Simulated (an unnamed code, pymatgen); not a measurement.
**Indexing a powder pattern**

A single-phase powder gives the lines below with Cu Kα1 X-rays, λ = 1.54056 Å. Its formula is Ti3Mo. Its calculated density is 6.01 g/cm³.

Calculated pattern (pymatgen): kinematic powder X-ray diffraction, neutral independent atoms without anomalous dispersion, Lorentz-polarisation factor of an unpolarised beam without monochromator, isotropic B of 1.07 Å² (Mo) and 1.3 Å² (Ti). Listed are lines of intensity 1 or more between 5° and 85°.

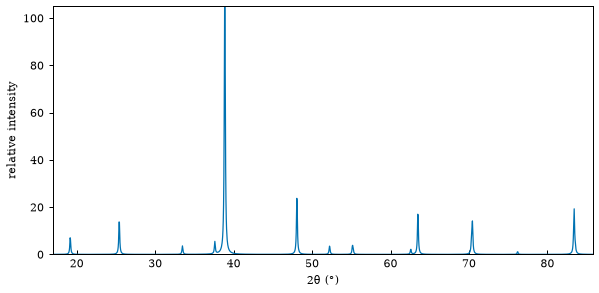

```tsv
2θ (°)	I
19.176	7.2
25.420	14.7
33.476	3.6
37.607	5.2
38.865	100.0
38.917	24.9
48.069	24.6
52.212	1.9
52.253	1.9
55.151	3.2
55.231	1.6
62.584	2.1
63.494	17.9
70.339	6.2
70.443	12.2
76.202	1.2
83.391	13.7
83.424	6.8
83.556	1.7
```

Find the lattice, the cell and the symmetry.

A cell with tetragonal axes accounts for every line: 1/d² = (h² + k²)/a² + l²/c². Least squares over the listed lines gives 1/a² = 0.069896 and 1/c² = 0.011689 Å⁻².

| 2θ (°) | 1/d² obs | hkl | 1/d² calc |
| --- | --- | --- | --- |
| 19.176 | 0.04676 | 002 | 0.04676 |
| 25.420 | 0.08159 | 101 | 0.08158 |
| 33.476 | 0.13979 | 110 | 0.13979 |
| 37.607 | 0.17510 | 103 | 0.17510 |
| 38.865 | 0.18655 | 112 | 0.18655 |
| 38.917 | 0.18703 | 004 | 0.18703 |
| 48.069 | 0.27958 | 200 | 0.27958 |
| 52.212 | 0.32634 | 202 | 0.32634 |
| 52.253 | 0.32682 | 114 | 0.32682 |
| 55.151 | 0.36117 | 211 | 0.36117 |
| 55.231 | 0.36213 | 105 | 0.36213 |
| 62.584 | 0.45468 | 213 | 0.45468 |
| 63.494 | 0.46661 | 204 | 0.46661 |
| 70.339 | 0.55917 | 220 | 0.55916 |
| 70.443 | 0.56061 | 116 | 0.56061 |
| 76.202 | 0.64172 | 215 | 0.64171 |
| 83.391 | 0.74571 | 312 | 0.74571 |
| 83.424 | 0.74619 | 224 | 0.74619 |
| 83.556 | 0.74812 | 008 | 0.74812 |

Cell: a = 3.7825 Å, c = 9.2492 Å; volume 132.3 Å³.

All indices obey h+k+l=2n, so the lattice is body-centred (I). The space group sets no further condition on zones or rows. Absences alone leave I4, I-4, I4/m, I422, I4mm, I-4m2, I-42m and I4/mmm; intensities must choose among them.

Z = ρV/(1.6605 M) = 6.01 × 132.3/(1.6605 × 239.54) = 2.00, so Z = 2.

The pattern was computed from this structure, Ti₃Mo, I4/mmm (no. 139):

```
site  atom    x    y    z
  2a    Mo    0    0    0
  2b    Ti  1/2  1/2    0
  4d    Ti  1/2    0  1/4
```

A made-up structure: cell and coordinates come from a PBE relaxation of a made-up starting structure.

Wall times of the underlying runs (Ti3Mo), all on 4 threads of AMD EPYC 7R13 (Zen 3), shared host:

| program | run | level | atoms | k-mesh | cutoff | wall time |
| --- | --- | --- | --- | --- | --- | --- |
| pymatgen | X-ray powder pattern | – | – | – | – | 2.8 s |
| unnamed code | cell relaxation | PBE | 4 | 9×9×9 | 420 eV | 20 s |

[Logs are printed without paths, hosts, clocks, repeated set-up lines and the standing remarks that a program may print on its own settings, such as how far it seeks lower states.]

[A formula made up here can match a known compound.]
